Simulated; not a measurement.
## Stack of NbSi2As4 under arsenene, shifted by a third of the diagonal in a perpendicular field

Aim: how the stack of NbSi2As4 under arsenene, shifted by a third of the diagonal screens a field along its normal, and what the field does to its bands. A positive field points along +c.

Program: an electronic-structure code. Level of theory: plane-wave DFT, PBE-D3(BJ), built-in PAW. Results are calculated unless marked as measured.

**1. The starting structure**

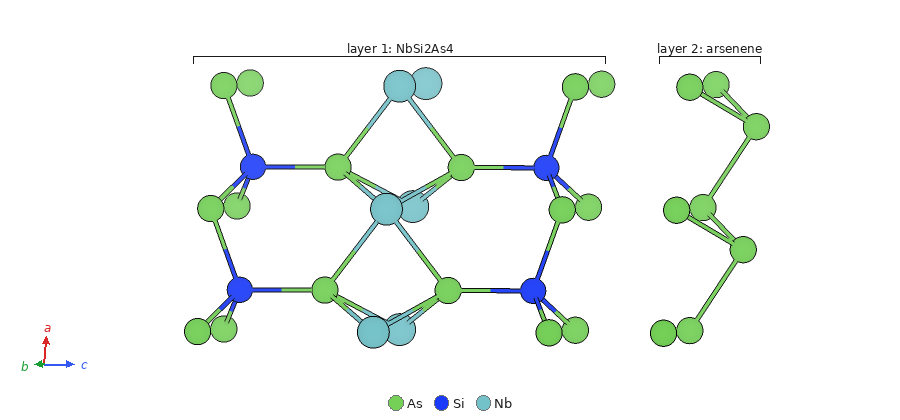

The starting structure, seen from the side, with the c axis across the page (arsenic green, silicon blue, niobium teal). 2×1×1 cells are drawn. Bonds to atoms that aren't drawn are left out. Some periodic images of atoms are drawn too.

The cell holds 9 atoms: 6 As, 2 Si and 1 Nb. Its edges and angles: a = 3.620 Å, b = 3.620 Å, c = 58.214 Å, α = 90.0°, β = 90.0°, γ = 120.0°. Regions: layer 1: NbSi2As4, 7 atoms (4 As, 2 Si and 1 Nb); layer 2: arsenene, 2 atoms (2 As). Vacuum lies along c.

**2. Relaxing the slab**

The starting cell is a guess, so the in-plane lattice and the atoms are relaxed first, with the slab cut off from its images along the normal.

input.yaml reads:

```yaml
crystal:
  lattice:
    - [3.62, 0.0, 0.0]
    - [-1.81, 3.1350119617, 0.0]
    - [0.0, 0.0, 58.2144320043]
  atoms:
    - { symbol: As, position: [0.0, 0.0, 0.383066522] }
    - { symbol: Si, position: [0.3333333333, 0.6666666667, 0.3961555637] }
    - { symbol: As, position: [0.3333333333, 0.6666666667, 0.434462216] }
    - { symbol: Nb, position: [0.0, 0.0, 0.4622086839], spin: 1.0 }
    - { symbol: As, position: [0.3333333333, 0.6666666667, 0.4899551519] }
    - { symbol: Si, position: [0.3333333333, 0.6666666667, 0.5282618041] }
    - { symbol: As, position: [0.0, 0.0, 0.5413508458] }
    - { symbol: As, position: [0.0, 0.0, 0.5928844586] }
    - { symbol: As, position: [0.6666666667, 0.3333333333, 0.616933478] }
  periodic: [true, true, false]
magnetization:
  spin_polarized: true
kpoints:
  mp_grid: { grid: [12, 12, 1] }
hamiltonian:
  xc: pbe
  dispersion: d3bj
scf:
  occupations: { method: fermi_dirac, width: 0.05 }
  convergence: { dr2_threshold: 1.0e-09 }
relax:
  f_tol: 0.004
  max_steps: 90
  cell: {}
output:
  write_potential: true
  write_density: true
  volumetric_format: npy
```

The run is started by

```console
> dft run input.yaml --threads 4 --pin off --max-ram 12288MiB --backend cpu --events-out ev --progress --plain --runs-dir out
```

Numbers of over 12 decimals in the logs are rounded to 6 here.

What it wrote:

```text
Warning: relax.cell: scf.convergence.dr2_threshold = 1e-9 eV is looser than the 1.61394043109e-10 eV advised for a relaxation that steers and ends on the stress (1e-10 eV for each atom of the cell: 9, times the square of relax.cell.stress_2d_tol = 0.05 N/m over 23.6 Å (the atoms' height at the walk's start and 5 Å past either face), 2.117e-2 GPa, over a crystal's default 0.05). What an SCF threshold leaves in a stress goes as its square root, and in the free energy as the threshold itself, and one threshold admits the most on a small cell: [figures from the program's tests cut] Set scf.convergence.dr2_threshold to 1.61394043109e-10 eV or tighter. [rest of the remark cut]
Engine: dft, x86_64-unknown-linux-gnu
Pseudopotentials: kind: paw
Pseudopotential: As, paw, valence charge 15, recommended cutoff 420 eV (normal), As.paw
Pseudopotential: Si, paw, valence charge 4, recommended cutoff 420 eV (normal), Si.paw
Pseudopotential: Nb, paw, valence charge 13, recommended cutoff 420 eV (normal), Nb.paw
Functional definition: PBE
  parameter kappa = 0.804
  parameter beta = 0.066725
  exchange = pbe_x(kappa = kappa, mu = beta*pi^2/3)
  correlation = pbe_c(beta = beta)
Crystal: 9 atoms, lattice volume = 660.661 Å³
Basis set: ecut = 420 eV, 12711 PW (Γ), exchange–correlation on 50×50×800 points (8 copies of the dense FFT grid, shifted against one another)
Bands: 68, of which v1, the nominal top of the filled ones, is band 56 counted from 1 (55 counted from 0)
Symmetry: 6 space group operations
Space group: P3m1 (ITA 156), of the structure as read, at distance tolerance 8.7e-5 Å
Magnetic group: BNS 156.49 (UNI 1279), of the structure as read, at distance tolerance 8.7e-5 Å
k-points: 19 of 144 (time reversal used)
Non-local potential: As, projectors of the file, l = 0: 2, l = 1: 2, l = 2: 3, l = 3: 1
Non-local potential: Si, projectors of the file, l = 0: 2, l = 1: 2, l = 2: 2
Non-local potential: Nb, projectors of the file, l = 0: 3, l = 1: 2, l = 2: 2, l = 3: 1
PAW form: soft (Blöchl's): semilocal exchange-correlation on the pseudo side does not see the compensation charge
PAW one-centre angular grid: As, 590 points (default); XC on 64 Gauss nodes
PAW one-centre angular grid: Si, 110 points (default); XC on 64 Gauss nodes
PAW one-centre angular grid: Nb, 590 points (default); XC on 64 Gauss nodes
Initial density: superposition of atomic densities (neutral atoms: chi_scale 0, normalization atom)
Starting moments: Σ|m| = 1 μB on 1 of 9 sites
Initial wavefunctions: pseudopotential atomic-orbital guess
Functional: x = pbe(κ = 0.804, μ = 0.219515), c = pbe(β = 0.066725)
SCF iter   1: F=—  HF=-34964.837067 eV  |F-HF|=—  |Δ(HF+E_count)|=         —  Δρ=1.27e-2 (↑1.27e-2 ↓1.14e-2)  dr2=2.04e1  dr2_m=4.49e-2  M=0.372 μB ∫|m|=0.648 μB  β_m=0.30  ethr=3.10e-3  ⟨swp⟩=12.3  Hψ=14196  notcnv=0  defer=17
Mixer restart at iter 1: flushing history
preconditioner: auto → LDOS  [metal: Δε(μ)=0.014 eV  Ē_g=8.839 eV  σ=0.050 eV  W_gap=0.07  n_scr=66 (ndim 8)  ℏωp=9.5 eV  f_vac=0.699  D(μ)=2.77/eV (n_scr^D=16)]
spin=Collinear: LDOS preconditioning applied to the charge; magnetization (m = ρ↑ − ρ↓) channel mixes plain (no charge-response kernel on spin).
SCF iter   2: F=—  HF=-34963.825192 eV  |F-HF|=—  |Δ(HF+E_count)|=    1.01e0  Δρ=8.03e-3 (↑8.03e-3 ↓7.31e-3)  dr2=8.90e0  dr2_m=2.14e-2  M=0.388 μB ∫|m|=0.623 μB  β_m=0.50  ethr=3.10e-3  ⟨swp⟩=3.3  Hψ=4440  notcnv=0  defer=163
SCF iter   3: F=—  HF=-34963.409159 eV  |F-HF|=—  |Δ(HF+E_count)|=   4.16e-1  Δρ=1.69e-3 (↑1.62e-3 ↓1.69e-3)  dr2=3.90e-1  dr2_m=2.75e-3  M=0.385 μB ∫|m|=0.533 μB  β_m=0.55  ethr=3.10e-3  ⟨swp⟩=3.0  Hψ=3959  notcnv=0  defer=174
SCF iter   4: F=—  HF=-34963.398565 eV  |F-HF|=—  |Δ(HF+E_count)|=   1.06e-2  Δρ=6.16e-4 (↑6.16e-4 ↓6.01e-4)  dr2=3.99e-2  dr2_m=1.19e-3  M=0.347 μB ∫|m|=0.455 μB  β_m=0.60  ethr=3.51e-4  ⟨swp⟩=3.9  Hψ=4438  notcnv=0  defer=133
SCF iter   5: F=—  HF=-34963.406304 eV  |F-HF|=—  |Δ(HF+E_count)|=         —  Δρ=9.15e-4 (↑8.52e-4 ↓9.15e-4)  dr2=7.52e-3  dr2_m=4.51e-3  M=0.221 μB ∫|m|=0.287 μB  β_m=0.60  ethr=3.60e-5  ⟨swp⟩=2.2  Hψ=3694  notcnv=0  defer=133
SCF iter   6: F=—  HF=-34963.406526 eV  |F-HF|=—  |Δ(HF+E_count)|=   2.23e-4  Δρ=5.91e-4 (↑5.33e-4 ↓5.91e-4)  dr2=6.09e-4  dr2_m=1.85e-3  M=0.178 μB ∫|m|=0.225 μB  β_m=0.80  ethr=6.78e-6  ⟨swp⟩=3.3  Hψ=4990  notcnv=0  defer=133
SCF iter   7: F=—  HF=-34963.408374 eV  |F-HF|=—  |Δ(HF+E_count)|=   1.85e-3  Δρ=3.01e-4 (↑2.88e-4 ↓3.01e-4)  dr2=3.80e-3  dr2_m=4.24e-4  M=0.110 μB ∫|m|=0.133 μB  β_m=0.80  ethr=5.49e-7  ⟨swp⟩=3.2  Hψ=5473  notcnv=0  defer=133
SCF iter   8: F=—  HF=-34963.408489 eV  |F-HF|=—  |Δ(HF+E_count)|=   1.15e-4  Δρ=1.70e-4 (↑1.60e-4 ↓1.70e-4)  dr2=1.03e-3  dr2_m=1.38e-4  M=0.072 μB ∫|m|=0.085 μB  β_m=0.73  ethr=5.49e-7  ⟨swp⟩=3.1  Hψ=5466  notcnv=0  defer=128
SCF iter   9: F=—  HF=-34963.408682 eV  |F-HF|=—  |Δ(HF+E_count)|=   1.93e-4  Δρ=9.53e-5 (↑9.53e-5 ↓8.03e-5)  dr2=2.13e-4  dr2_m=3.87e-5  M=0.039 μB ∫|m|=0.045 μB  β_m=0.61  ethr=5.49e-7  ⟨swp⟩=2.9  Hψ=5168  notcnv=0  defer=126
SCF iter  10: F=—  HF=-34963.408727 eV  |F-HF|=—  |Δ(HF+E_count)|=   4.51e-5  Δρ=3.15e-5 (↑3.15e-5 ↓2.25e-5)  dr2=8.52e-6  dr2_m=3.45e-6  M=0.011 μB ∫|m|=0.012 μB  β_m=0.77  ethr=1.92e-7  ⟨swp⟩=3.1  Hψ=5591  notcnv=0  defer=121
SCF iter  11: F=—  HF=-34963.408704 eV  |F-HF|=—  |Δ(HF+E_count)|=   2.32e-5  Δρ=1.07e-5 (↑1.07e-5 ↓8.79e-6)  dr2=2.67e-6  dr2_m=3.78e-7  M=0.003 μB ∫|m|=0.004 μB  β_m=0.80  ethr=7.67e-9  ⟨swp⟩=3.8  Hψ=5966  notcnv=0  defer=121
SCF iter  12: F=—  HF=-34963.408705 eV  |F-HF|=—  |Δ(HF+E_count)|=   1.27e-6  Δρ=3.18e-6 (↑3.18e-6 ↓2.88e-6)  dr2=3.46e-7  dr2_m=2.29e-8  M=0.000 μB ∫|m|=0.001 μB  β_m=0.70  ethr=2.41e-9  ⟨swp⟩=3.0  Hψ=5434  notcnv=0  defer=121
SCF iter  13: F=—  HF=-34963.408705 eV  |F-HF|=—  |Δ(HF+E_count)|=   4.82e-8  Δρ=1.21e-6 (↑1.10e-6 ↓1.21e-6)  dr2=2.54e-8  dr2_m=4.72e-9  M=-0.000 μB ∫|m|=0.001 μB  β_m=0.69  ethr=3.12e-10  ⟨swp⟩=3.4  Hψ=5676  notcnv=0  defer=121
SCF iter  14: F=—  HF=-34963.408705 eV  |F-HF|=—  |Δ(HF+E_count)|=   5.82e-8  Δρ=4.55e-7 (↑4.06e-7 ↓4.55e-7)  dr2=3.65e-9  dr2_m=5.90e-10  M=-0.000 μB ∫|m|=0.000 μB  β_m=0.85  ethr=2.29e-11  ⟨swp⟩=3.9  Hψ=6009  notcnv=0  defer=121
SCF iter  15: F=-34963.408705 eV  HF=-34963.408705 eV  |F-HF|=1.38e-9  |Δ(HF+E_count)|=   1.42e-8  Δρ=1.37e-7 (↑1.13e-7 ↓1.37e-7)  dr2=5.65e-10  dr2_m=2.60e-11  M=-0.000 μB ∫|m|=0.000 μB  ethr=1.00e-12  ⟨swp⟩=9.2  Hψ=18953  notcnv=0
[...]
relax step   9: F+E_penalty+E_count = -34964.99555776 eV  Δ(F+E_penalty+E_count) = -2.317e-5 eV  max|allowed force component| = 3.513e-3 eV/Å  Δτ_max = 0.0049 Å  P = +0.002 N/m  Ω = 657.298 Å³  energy of the carried Pulay correction = +1.404e-4 eV  fix = [c, alpha, beta]  reactions: c +0.000 N/m  (8 SCF iters, accepted)
Initial wavefunctions: pseudopotential atomic-orbital guess (no wavefunctions were taken with the density)
iter 1 solved again at ethr=8.53e-7 eV; its pass at ethr=3.10e-3 eV (dr2=9.47e-4 eV) is discarded
SCF iter   1: F=—  HF=-34964.995474 eV  |F-HF|=—  |Δ(HF+E_count)|=         —  Δρ=1.22e-6 (↑1.22e-6 ↓1.22e-6)  dr2=1.07e-8  dr2_m=2.59e-12  M=-0.000 μB ∫|m|=0.000 μB  β_m=0.65  ethr=8.53e-7  ⟨swp⟩=7.5  Hψ=24902  notcnv=0
eigensolver tolerance schedule: the retry pair's looser diagonalisation over-reported the residual by 88894.39 of it (diagonalisation noise at an unbounded share of the residual, at the tolerance the schedule requests for it); recorded, not acted on — ethr = c·dr2/N_el stays at c = 1.0e-1
spin=Collinear: LDOS preconditioning applied to the charge; magnetization (m = ρ↑ − ρ↓) channel mixes plain (no charge-response kernel on spin).
SCF iter   2: F=—  HF=-34964.995428 eV  |F-HF|=—  |Δ(HF+E_count)|=   4.62e-5  Δρ=5.54e-7 (↑5.54e-7 ↓5.54e-7)  dr2=4.07e-9  dr2_m=5.16e-13  M=-0.000 μB ∫|m|=0.000 μB  β_m=0.45  ethr=9.60e-12  ⟨swp⟩=6.5  Hψ=10676  notcnv=0
SCF iter   3: F=—  HF=-34964.995428 eV  |F-HF|=—  |Δ(HF+E_count)|=  4.00e-10  Δρ=3.17e-7 (↑3.17e-7 ↓3.17e-7)  dr2=8.99e-10  dr2_m=2.55e-13  M=-0.000 μB ∫|m|=0.000 μB  β_m=0.58  ethr=3.66e-12  ⟨swp⟩=2.2  Hψ=4786  notcnv=0
SCF iter   4: F=—  HF=-34964.995428 eV  |F-HF|=—  |Δ(HF+E_count)|=   2.41e-9  Δρ=1.48e-7 (↑1.48e-7 ↓1.48e-7)  dr2=3.92e-9  dr2_m=3.55e-14  M=-0.000 μB ∫|m|=0.000 μB  β_m=0.43  ethr=1.00e-12  ⟨swp⟩=3.0  Hψ=4304  notcnv=0  recentre
SCF iter   5: F=-34964.995428 eV  HF=-34964.995428 eV  |F-HF|=4.15e-10  |Δ(HF+E_count)|=  2.33e-10  Δρ=6.29e-8 (↑6.29e-8 ↓6.28e-8)  dr2=2.86e-10  dr2_m=1.89e-14  M=-0.000 μB ∫|m|=0.000 μB  ethr=1.00e-12  ⟨swp⟩=13.2  Hψ=19667  notcnv=0
the starting moments were not kept: the SCF closed with an absolute magnetisation of 8.0e-7 μB, where they sum to 1 μB in size (1 site). That is at most 0.1 of that sum. Measured as dr2_m measures the in/out step, that magnetisation stands 8.3e-14 eV from none, at or under the dr2_threshold of 1.0e-9 eV: it is no larger than a step whose dr2_m would equal this threshold.
SCF 10 converged in 5 iterations: F = -34964.995428 eV  dr2 = 2.86e-10
relax step  10: F+E_penalty+E_count = -34964.99542817 eV  Δ(F+E_penalty+E_count) = +1.296e-4 eV  max|allowed force component| = 3.508e-3 eV/Å  Δτ_max = 0.0000 Å  P = -0.001 N/m  Ω = 657.298 Å³  fix = [c, alpha, beta]  reactions: c -0.000 N/m  stress off target by 9.63e-4 N/m on what of the cell is left free  SCF on the basis re-selected at this cell (its energy is not comparable with the rows above)  (5 SCF iters)
basis re-selected at this cell: Δ(F+E_penalty+E_count) = +1.296e-4 eV, ΔP = -0.003 N/m vs the last step (what re-selecting the basis moved, of the pressure what is left beyond the Pulay correction that the steps carried, after the strain that the cell walked since its last selection, with what the two solves' SCF thresholds leave and, on support functions, any second-order correction that the steps lacked; it is no m [...]
WARN: The output density's exchange-correlation potential varies sharply where the density is thin. Do not read a vacuum level from v_tot or v_xc, or from such a field of the output density. On a cell that repeats whose density bears no net charge and no dipole along the vacuum's axis use v_es (v_loc + v_h of the components); under efield.dipole_correction with no amplitude use v_es + v_field, which holds any externa [...]
SCF converged after 5 iterations
Magnetization: -0.0000 μB (55.5000 up, 55.5000 down)
Absolute magnetization: 0.0000 μB (∫|ρ↑−ρ↓|, with the PAW one-centre terms)
Spin contamination: 0.0000 ħ² per cell (⟨S²⟩ above its minimum at these occupations)
Per-site moments (μB) at R_I (Å): [(-5.584057040700446e-9, 0.973980), (-1.1665987639827606e-8, 0.965094), (1.0121530617105644e-8, 0.965094), (-3.888141438183301e-7, 1.072013), (-2.5908951521154784e-9, 0.965132), (-9.136375905561255e-9, 0.965132), (-2.636036037271154e-9, 0.974091), (-3.87073474991041e-9, 1.032751), (4.7808932328552605e-9, 1.032751)]
Free energy (F): -34964.995428 eV
Harris-Foulkes:  -34964.995428 eV  (|F-HF|=4.15e-10)
Internal energy: -34964.969581 eV  (E = F + TS)
E sigma→0 (E₀):  -34964.982504 eV
Entropy (-TS):   -0.025848 eV (-2.872 meV/atom)
Fermi energy:    -4.887571 eV
--- Per-component energies (eV) ---
  E_band       = -3174.658020
  E_kinetic    = 1094.479546
  E_local      = -870025.326557  (includes V_loc(G=0)·N_el)
  E_nonlocal   = -3852.260959
  E_hartree    = 434554.661583
  E_xc         = -761.849857
  E_vxc        = -782.588894  (∫ρ·V_xc dr)
  E_paw        = -15108.887680  (= ΣΔE_a)
  E_vpaw       = 1281.723356  (= ΣTr[D̂ρ^β])
  E_aug_tail   = 0.000065  (compensation charges beyond the density's cutoff)
  E_ewald      = 419137.383339
  E_disp       = -3.169059  (pairwise vdW)
  E_smearing   = -0.025848  (= −TS)
  E_closure    = -0.000000  (closes the sum)
  Σ components = -34964.995428   (vs F -34964.995428, Δ=0.00e0)
--- Forces (eV/Å), atoms counted from 1 ---
  atom   1  As     0.00000000    -0.00000000     0.00058321
  atom   2  Si    -0.00000000     0.00000000     0.00054490
  atom   3  As    -0.00000000    -0.00000000    -0.00226711
  atom   4  Nb     0.00000000    -0.00000000     0.00232432
  atom   5  As    -0.00000000    -0.00000000    -0.00350756
  atom   6  Si    -0.00000000     0.00000000     0.00180059
  atom   7  As     0.00000000    -0.00000000     0.00091545
  atom   8  As     0.00000000     0.00000000     0.00004098
  atom   9  As     0.00000000    -0.00000000    -0.00043477
  max |Σ_I F_I| component: 5.87e-9 eV/Å
--- 2D stress c σ (N/m, compression-positive) ---
       -0.000963      -0.000000      -0.000000
       -0.000000      -0.000963      -0.000000
       -0.000000      -0.000000      -0.000000
  P = ½ c Tr σ = -0.0010 N/m
--- Band table (eV; the first three rows and the last of 38) ---
  k-point 0 ↑: bands = [... 52 lower, -5.4429, -5.1172, -5.1172, -4.5823, -3.4813, -2.3669, -2.2446, -2.0261, ... 8 higher]
  k-point 1 ↑: bands = [... 52 lower, -5.5931, -5.2572, -5.2479, -4.5619, -2.9083, -2.2915, -2.2179, -2.0735, ... 8 higher]
  k-point 2 ↑: bands = [... 52 lower, -5.7588, -5.5835, -5.4743, -4.7119, -3.2531, -2.6809, -2.6327, -1.7547, ... 8 higher]
  k-point 18 ↓: bands = [... 52 lower, -7.2570, -6.3058, -5.5746, -4.2505, -3.6089, -3.3041, -3.1672, -3.0320, ... 8 higher]
  the weakly bound empty levels are not read free of the cell's end (no_gap_told)
--- Relaxed structure (9 steps of the walk, 9 accepted, 1 SCFs on fresh bases) ---
  F+E_penalty+E_count = -34964.99542817 eV   max|allowed force component| = 3.508e-3 eV/Å   (the final SCF, on the basis selected at the relaxed cell)
  cell:  # Å, volume = 657.2982 Å³
    - [3.610776, 0.0, 0]
    - [-1.805388, 3.127024, 0]
    - [0, 0, 58.2144320043]
  atoms:
    - { symbol: As, position: [-2.1017322689453324e-17, -2.5585386575171946e-17, 0.372318] }
    - { symbol: Si, position: [0.333333, 0.666667, 0.391363] }
    - { symbol: As, position: [0.333333, 0.666667, 0.431553] }
    - { symbol: Nb, position: [-1.281142268504489e-17, -2.5585386575171946e-17, 0.458354] }
    - { symbol: As, position: [0.333333, 0.666667, 0.485010] }
    - { symbol: Si, position: [0.333333, 0.666667, 0.525202] }
    - { symbol: As, position: [-4.765425461966421e-18, -2.5585386575171946e-17, 0.544256] }
    - { symbol: As, position: [8.223384961154922e-18, -2.5585386575171946e-17, 0.606703] }
    - { symbol: As, position: [0.666667, 0.333333, 0.630519] }
```

Wall time 7.4 min (4 threads of AMD EPYC 7R13 (Zen 3), shared host); peak memory 2.3 GiB; 29 min of CPU time.

Step by step:

```csv
step,energy less that of the first step (eV),largest force component (eV/Å),volume (Å³)
1,0.0000,3.2321,660.66
2,-1.1477,0.9733,659.21
3,-1.4336,0.2504,659.98
4,-1.5357,0.1619,662.71
5,-1.5797,0.1488,659.33
6,-1.5853,0.1089,658.12
7,-1.5867,0.0318,657.27
8,-1.5868,0.0219,657.29
9,-1.5869,0.0035,657.30
10*,-1.5867,0.0035,657.30
```

Relaxation steps marked * repeat the geometry before them on a plane-wave basis chosen anew for their cell, so energy and pressure can jump there.

The run keeps the 6 symmetry operations that it works with, so distortions that break them were not tested.

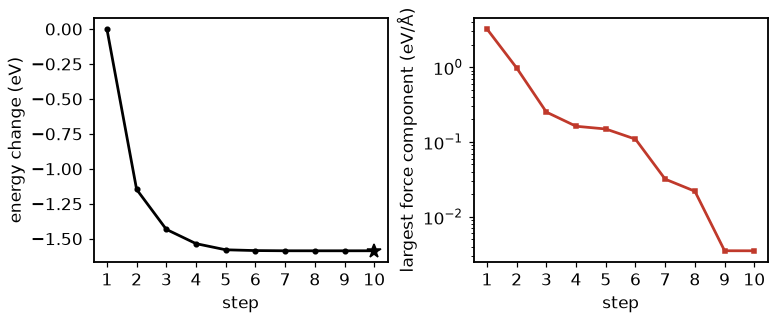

Energy and largest force along the relaxation. Stars mark steps on a basis chosen anew.

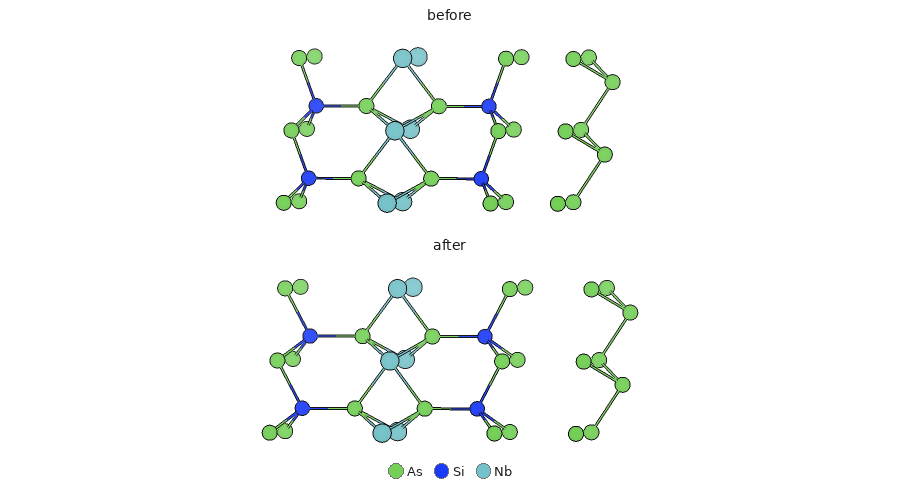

The structure before and after the relaxation, drawn at the same scale. Bonds to atoms that aren't drawn are left out.

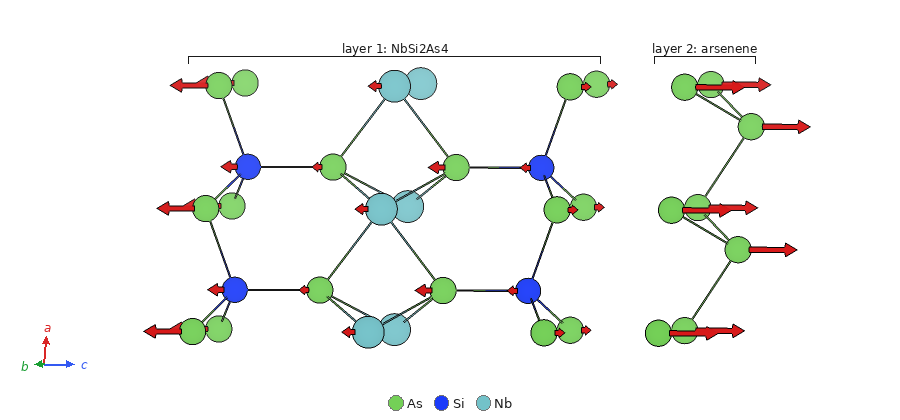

Displacements in the relaxation, exaggerated, measured against the changing cell; the longest in the cell stands for 0.80 Å. Bonds to atoms that aren't drawn are left out. 2×1×1 cells are drawn. Some periodic images of atoms are drawn too.

```csv
cell as run,before,after,change
a (Å),3.620,3.611,-0.3 %
b (Å),3.620,3.611,-0.3 %
```

The atoms that moved most (Å, along periodic axes as changes of fractional coordinates times the final cell, across vacuum about the mean position):

```csv
atom,dx,dy,dz,length
As8,0.000,0.000,0.804,0.804
As9,0.000,0.000,0.791,0.791
As1,0.000,0.000,-0.626,0.626
As5,0.000,0.000,-0.288,0.288
Si2,0.000,0.000,-0.279,0.279
Nb4,0.000,0.000,-0.224,0.224
Si6,0.000,0.000,-0.178,0.178
As3,0.000,0.000,-0.169,0.169
```

Numbers from this step:

```
energy at zero smearing : -34964.9825 eV
```

The lattice constant a goes from 3.620 to 3.611 Å.

(Part 1 of 4 ends here.)

[Logs are printed without paths, hosts, clocks, repeated set-up lines and the standing remarks that a program may print on its own settings, such as how far it seeks lower states.]

[Hosts, paths, dates, database ids (printed as entryN), source tags and the programs' standing remarks are cut or masked in the printed files.]

[Maps of the electrostatic potential energy from the program leave out the sawtooth potential of an applied field or a dipole correction, so their vacuum need not be flat; planar profiles and work functions include it.]
